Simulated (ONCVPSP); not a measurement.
Pseudopotential generation for Hf

- system: hafnium (Hf, Z = 72), core [Kr] 4d10 4f14, reference valence 5s2 5p6 5d2 (an ion of charge +2), valence charge 12.
- method: ONCV potential, PBE, scalar-relativistic, made with ONCVPSP 4.0.1

**The input**
```
# ATOM AND REFERENCE CONFIGURATION
# atsym  z   nc   nv     iexc    psfile
  Hf 72.00   10    3        4      upf
#
#   n    l    f
    1    0    2.00
    2    0    2.00
    2    1    6.00
    3    0    2.00
    3    1    6.00
    3    2   10.00
    4    0    2.00
    4    1    6.00
    4    2   10.00
    4    3   14.00
    5    0    2.00
    5    1    6.00
    5    2    2.00
#
# PSEUDOPOTENTIAL AND OPTIMIZATION
# lmax
    2
#
#   l,   rc,      ep,       ncon, nbas, qcut
    0    1.40    0.00    4    8    7.10
    1    1.50    0.00    4    8    4.50
    2    2.52    0.00    4    9    7.80
#
# LOCAL POTENTIAL
# lloc, lpopt,  rc(5),   dvloc0
    4    5    0.95    0.00
#
# VANDERBILT-KLEINMAN-BYLANDER PROJECTORs
# l, nproj, debl
    0    1    1.80
    1    2    0.90
    2    2    1.90
#
# MODEL CORE CHARGE
# icmod, fcfact, rcfact
    3    1.75    1.05
#
# LOG DERIVATIVE ANALYSIS
# epsh1, epsh2, depsh
   -5.00    5.00    0.04
#
# OUTPUT GRID
# rlmax, drl
    6.00    0.01
#
# TEST CONFIGURATIONS
# ncnf
    4
# nvcnf
#   n    l    f
    4
    5    0    2.00
    5    1    6.00
    5    2    2.00
    6    0    2.00
#
    4
    5    0    2.00
    5    1    6.00
    5    2    2.00
    6    0    1.00
#
    3
    5    0    2.00
    5    1    6.00
    5    2    1.00
#
    4
    5    0    2.00
    5    1    6.00
    5    2    3.00
    6    0    1.00
#
```

Hardware: 1 CPU thread, shared host.

Command:
```bash
oncvpsp.x < Hf.dat > Hf.out
```

**Log (extracts)**
```
ONCVPSP  (Optimized Norm-Conservinng Vanderbilt PSeudopotential)
scalar-relativistic version 4.0.1

#   n    l    f        energy (Ha)
    1    0    2.00    -2.3998645E+03
    2    0    2.00    -4.1087787E+02
    2    1    6.00    -3.6081309E+02
    3    0    2.00    -9.4047889E+01
    3    1    6.00    -7.9093717E+01
    3    2   10.00    -6.1405874E+01
    4    0    2.00    -1.9390473E+01
    4    1    6.00    -1.4485495E+01
    4    2   10.00    -8.1494512E+00
    4    3   14.00    -1.1726605E+00
    5    0    2.00    -3.0165004E+00
    5    1    6.00    -1.8604542E+00
    5    2    2.00    -6.1387286E-01

Reference configufation results
  iterations    32
  all-electron total energy (Ha)   -1.50774026D+04

Begin loop to  construct optimized pseudo wave functions
and semi-local pseudopoentials for all angular momenta

Calculating optimized projector #   1

 for l=   0

    Fraction of norm inside rc  0.781523
    Optimizing pswf for qcut=   7.11 a_B^-1,  ecut=  25.29 Ha
    Residual kinetic energy error=  2.66D-04 Ha

    Energy error per electron        Cutoff
         Ha          eV             Ha
         0.01000     0.27211       18.30
         0.00100     0.02721       22.57
         0.00010     0.00272       47.84
         0.00001     0.00027       90.34

WARNING wellstate: negative energy specified for n= 6 l=  1
WARNING scattering state with energy  0.25000000
WARNING will be used for the first projector

   Wellstate for l =  1  n =  7
     eigenvalue =   0.2500
     asymptotic potential =   0.7500
     half-point radius =  5.0438

Calculating optimized projector #   1

 for l=   1

    Fraction of norm inside rc  0.683493
    Optimizing pswf for qcut=   4.51 a_B^-1,  ecut=  10.15 Ha
    Residual kinetic energy error=  4.88D-03 Ha

    Energy error per electron        Cutoff
         Ha          eV             Ha
         0.01000     0.27211        7.58
         0.00100     0.02721       65.89
         0.00010     0.00272       90.51
         0.00001     0.00027      119.74

Calculating optimized projector #   2

 for l=   1

    Fraction of norm inside rc  0.041100
    Optimizing pswf for qcut=   4.51 a_B^-1,  ecut=  10.15 Ha
    Residual kinetic energy error=  1.17D-03 Ha

    Energy error per electron        Cutoff
         Ha          eV             Ha
         0.01000     0.27211        6.29
         0.00100     0.02721       12.86
         0.00010     0.00272       34.04
         0.00001     0.00027       81.19

   Wellstate for l =  2  n =  7
     eigenvalue =   1.2861
     asymptotic potential =   1.7861
     half-point radius =  4.1065

Calculating optimized projector #   1

 for l=   2

    Fraction of norm inside rc  0.730711
    Optimizing pswf for qcut=   7.80 a_B^-1,  ecut=  30.42 Ha
    Residual kinetic energy error=  6.77D-10 Ha

    Energy error per electron        Cutoff
         Ha          eV             Ha
         0.01000     0.27211        9.57
         0.00100     0.02721       13.33
         0.00010     0.00272       16.77
         0.00001     0.00027       19.80

Calculating optimized projector #   2

 for l=   2

    Fraction of norm inside rc  0.175574
    Optimizing pswf for qcut=   7.80 a_B^-1,  ecut=  30.42 Ha
    Residual kinetic energy error=  2.55D-10 Ha

    Energy error per electron        Cutoff
         Ha          eV             Ha
         0.01000     0.27211       10.40
         0.00100     0.02721       13.90
         0.00010     0.00272       17.61
         0.00001     0.00027       21.29

Construct Vanderbilt / Kleinmman-Bylander projectors

B matrix Hermiticity error, ll=   1
   1   2   -2.0594E-04

  Orthonormal projector coefficients  1.4446E+01  2.8784E+00

B matrix Hermiticity error, ll=   2
   1   2   -1.2619E-04

  Orthonormal projector coefficients  7.4763E+00  4.8005E-01

Model core correction analysis
  based on d2Exc/dn_idn_j

d2excae - all-electron derivatives

   -2.743854D-02   -2.397101D-02   -1.091222D-02
   -2.397099D-02   -2.453144D-02   -1.584949D-02
   -1.091179D-02   -1.584906D-02   -2.400170D-02

d2excps - pseudofunction derivatives with no core correction

   -4.515126D-02   -3.527382D-02   -1.430213D-02
   -3.527523D-02   -3.198757D-02   -1.848069D-02
   -1.430205D-02   -1.848009D-02   -2.612927D-02

rms 2nd derivative error    8.603817E-03

rmatch, rhocmatch    1.0271    7.5159

Teter function model core charge with specified parameters

d2excps - pseudofunction derivatives with core correction

   -4.096836D-02   -3.256787D-02   -1.380247D-02
   -3.256887D-02   -3.022970D-02   -1.824368D-02
   -1.380222D-02   -1.824308D-02   -2.611501D-02

rms 2nd derivative error    6.633195E-03

Pseudoatom total energy  -48.434609

Diagnostic tests using Vanderbilt-Kleinman-Bylander pseudopotentials
  1 or more projectors used as specified by nproj input data

   l    rcore       rmatch      e in        delta e   norm test  slope test

   0   1.4018906   1.4444551  -3.0165004  -0.0000153   0.9999937   1.0000084

   1   1.5062252   1.5519575  -1.8604542  -0.0000123   1.0001299   1.0001513
   1   1.5062252   1.5519575   0.2500000   0.0000026   1.0004303   1.0004303

   2   2.5346280   2.6115848  -0.6138729  -0.0000003   1.0000404   1.0000473
   2   2.5346280   2.6115848   1.2861271   0.0000242   1.0001413   1.0001413

 Testing for bound ghosts
   n   l    E NL Schr. Eq   E Basis Diag.   E Cutoff

       0                       -8.536100     96.07  WARNING - GHOST(-)
   1   0       -3.016516       -3.016489     96.07

   2   1       -1.860466       -1.860273    133.36

   3   2       -0.613873       -0.613730     69.02

 Testing for highly-localized positive-energy ghosts
       l    <radius>/rc     E Basis Diag.   E Cutoff

Test configuration 0

   n   l     f        eae           eps        diff
   1   0  2.0000-2399.86452485
   2   0  2.0000 -410.87786526
   2   1  6.0000 -360.81309086
   3   0  2.0000  -94.04788888
   3   1  6.0000  -79.09371685
   3   2 10.0000  -61.40587446
   4   0  2.0000  -19.39047334
   4   1  6.0000  -14.48549530
   4   2 10.0000   -8.14945118
   4   3 14.0000   -1.17266053
   5   0  2.0000   -3.01650037   -3.01651568   -1.53D-05
   5   1  6.0000   -1.86045423   -1.86046648   -1.23D-05
   5   2  2.0000   -0.61387286   -0.61387318   -3.22D-07

    Total energies and differences
      AE_ref= -1.50774026D+04  AE_tst= -1.50774026D+04  dif=  0.00D+00
      PS_ref= -4.84346088D+01  PS_tst= -4.84346088D+01  dif= -7.11D-14
      PSP excitation error=  7.11D-14

Test configuration 1

psatom: WARNING lschvkbb convergence error n,l,iter=   2   0   2
ea(ii),et,emin,emax -6.431083E-01 -7.074192E-01 -7.074192E-01 -7.074192E-01
run_config: WARNING for fully non-local PS atom, stg. 2
 WARNING no output for configuration 2

Test configuration 2

psatom: WARNING lschvkbb convergence error n,l,iter=   2   0   2
ea(ii),et,emin,emax -6.431083E-01 -7.074192E-01 -7.074192E-01 -7.074192E-01
run_config: WARNING for fully non-local PS atom, stg. 2
 WARNING no output for configuration 3

Test configuration 3

   n   l     f        eae           eps        diff
   1   0  2.0000-2400.31595039
   2   0  2.0000 -411.33091553
   2   1  6.0000 -361.26623358
   3   0  2.0000  -94.49722147
   3   1  6.0000  -79.54308201
   3   2 10.0000  -61.85584301
   4   0  2.0000  -19.84017864
   4   1  6.0000  -14.93558458
   4   2 10.0000   -8.60011514
   4   3 14.0000   -1.62247347
   5   0  2.0000   -3.46425814   -3.47076800   -6.51D-03
   5   1  6.0000   -2.29723282   -2.30179800   -4.57D-03
   5   2  1.0000   -0.99686582   -0.99802256   -1.16D-03

    Total energies and differences
      AE_ref= -1.50774026D+04  AE_tst= -1.50766017D+04  dif=  8.01D-01
      PS_ref= -4.84346088D+01  PS_tst= -4.76331327D+01  dif=  8.01D-01
      PSP excitation error= -5.61D-04

Test configuration 4

psatom: WARNING lschvkbb convergence error n,l,iter=   2   0   2
ea(ii),et,emin,emax -3.750653E-01 -4.125718E-01 -4.125718E-01 -4.125718E-01
run_config: WARNING for fully non-local PS atom, stg. 2
 WARNING no output for configuration 5
```

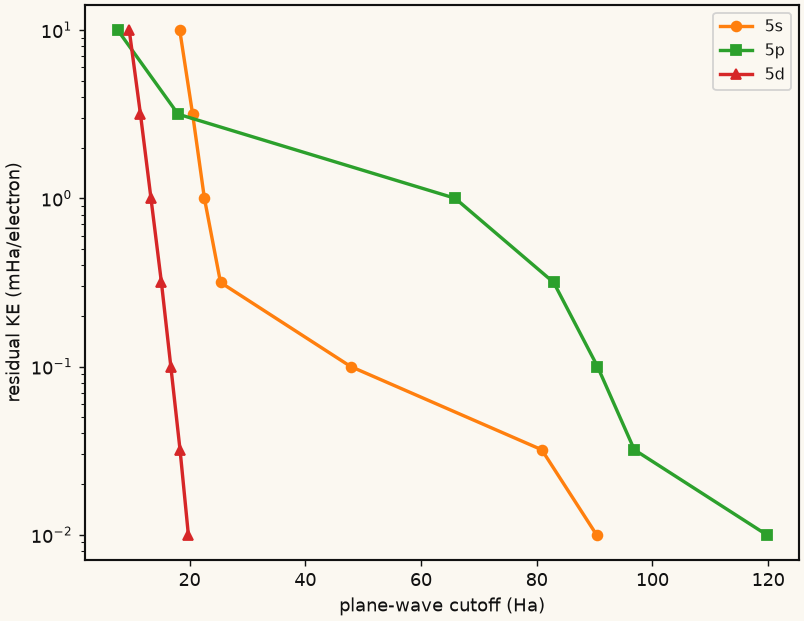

Fig. 1: Residual kinetic energy of the pseudo-waves (the first of each channel, and further valence shells) beyond the plane-wave cutoff, as the generator prints it.

- Cutoffs for 1 mHa per electron: 5p: 66 Ha; 5s: 23 Ha; 5d: 13 Ha.
- Cutoffs for the occupied states: 66 Ha for 1 mHa and 91 Ha for 0.1 mHa per electron. The first is set by 5p.
- Hardest wave at 1 mHa per electron: 5p, with rc = 1.50 bohr and qcut = 4.5 1/bohr. The optimisation minimises, but can't always remove, the kinetic energy above qcut²/2 = 10.1 Ha, and a larger rc would as a rule soften the wave at some cost in transferability. The potential isn't sound: its ghost test gives GHOST(-) flagged for s at -232.3 eV; no localised positive-energy state flagged.

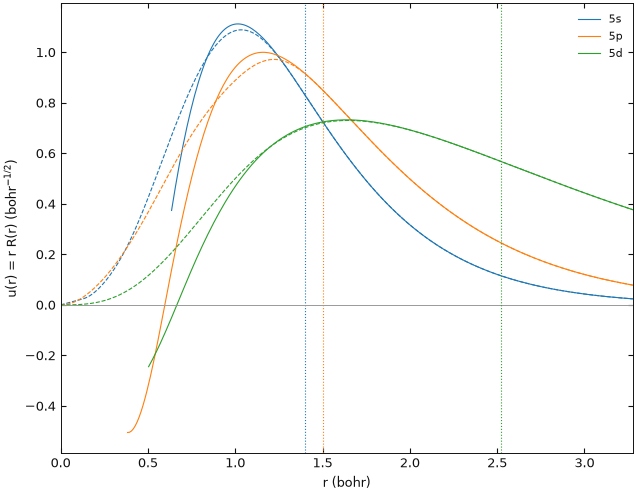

Fig. 2: Partial waves u(r) = r R(r), all-electron (solid) and pseudo (dashed). Dotted lines mark the matching radii. The innermost oscillations of some all-electron curves aren't drawn. Pseudo-waves: 5s has no node; 5p has no node; 5d has no node.

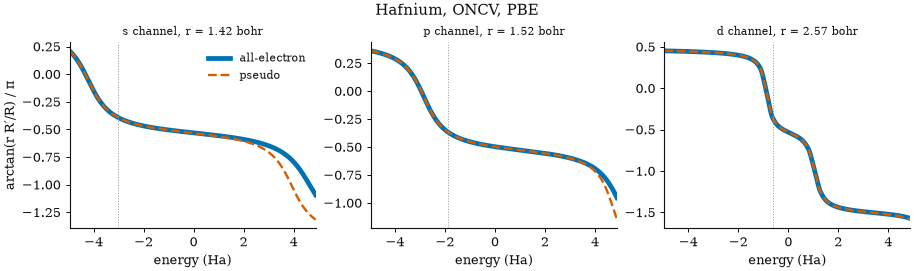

Fig. 3: Unwrapped phase arctan(r R′/R) in units of π against energy, all-electron (solid) and pseudo (dashed); the pseudo phase is matched to the all-electron one at the reference energy. Here R(r) is the radial function. The dotted line marks the reference energy of the channel. Not drawn: f: not judged.

- Poles, where the radial function vanishes at the test radius: s: all-electron at -1.2 Ha, pseudo at -1.2 Ha; p: all-electron at 0.1 Ha, pseudo at 0.1 Ha; d: all-electron at -0.2 and 3.3 Ha, pseudo at -0.2 and 3.3 Ha.
- Ghost states: the plot shows none: the two phases stay within 0.92 rad of each other in all channels drawn. The separate test gives: GHOST(-) flagged for s at -232.3 eV; no localised positive-energy state flagged. The bound ghosts lie below the range of the plot.
- Range over which the phases agree within 0.05 rad: s: up to about 2.0 Ha; p: up to about 3.8 Ha; d: up to about 4.9 Ha.

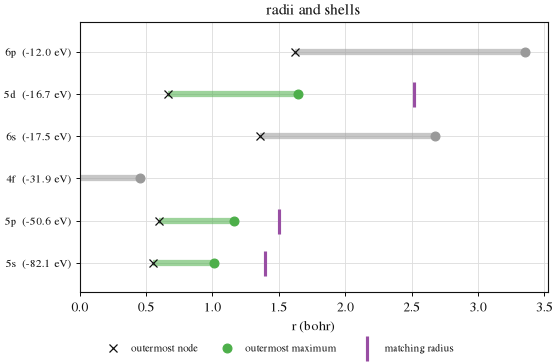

Fig. 4: Outer shells of the all-electron reference atom: each bar runs from the outermost node (or the nucleus) to the outermost maximum of u(r); the tick is the radius chosen for the pseudo-wave. Shells without a tick have no pseudo-wave of their own. Levels, nodes and maxima are from ld1.x, scalar-relativistic.

- Radii against the shells: 5s: 1.40 bohr, outside the maximum; 5p: 1.50 bohr, outside the maximum; 5d: 2.52 bohr, outside the maximum.

**Summary**

- outcome: generated, with a ghost state
- cutoffs needed: 66 Ha and 91 Ha (the cutoffs at which the residual kinetic energy of the hardest occupied pseudo-wave falls to 1 and 0.1 mHa per electron)
- ghost test: GHOST(-) flagged for s at -232.3 eV; no localised positive-energy state flagged
- configuration tests: 3 of 4 tests not solved
- rms error of d²Exc/dni dnj: 8.60 mHa without and 6.63 mHa with the model core
- largest excitation error among the tests solved: -15 meV (all-electron minus pseudo) for 5s2 5p6 5d1
- range over which the phases arctan(r R′/R) at the test radius agree within 0.05 rad (a looser test near the poles than one of phase shifts): s: up to about 2.0 Ha; p: up to about 3.8 Ha; d: up to about 4.9 Ha; f: not judged, local potential alone
- wall time: 4.8 s

**Remarks**

The potential has a bound ghost state, so it can't be used as it stands. Warnings of the program, in the generation or the tests: wellstate: negative energy specified for n= 6 l= 1.
